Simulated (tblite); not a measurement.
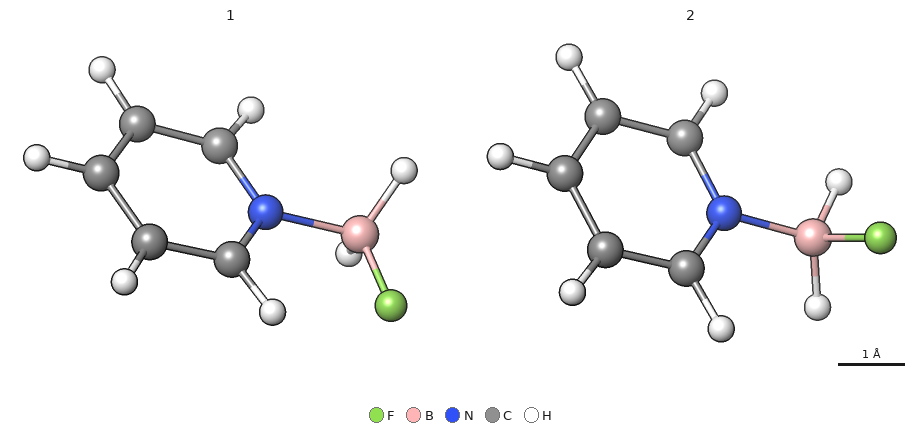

Two geometries of C5H7BFN, drawn at one scale. One is the start of a relaxation, the other its converged end. Style: ball-and-stick. Shown at a tilt.

Theory: tblite, GFN2-xTB geometry optimisation, gas phase. 

### Which geometry has the lower energy?

Structure 1 is the relaxed one. Over 69 geometry steps the energy falls by 49.3 kJ/mol. The largest move after the best rigid fit is that of the F atom, 1.18 Å. By element the largest moves are F 1.18 Å, H 1.05 Å, C 0.21 Å, B 0.12 Å, N 0.04 Å. Among the contacts that change: B–F 1.490 → 1.390 Å, B–N 1.515 → 1.589 Å, C–H 1.107 → 1.080 Å, C–N 1.356 → 1.331 Å. Bond angles that change, for instance: N–B–H 115.5° → 106.2°, F–B–H 103.5° → 111.3°, N–C–H 123.1° → 115.7°. Groups turn about B–N by about 65°. Cost: 0.2 s on 1 thread of AMD EPYC 9R45, with other jobs on the host.
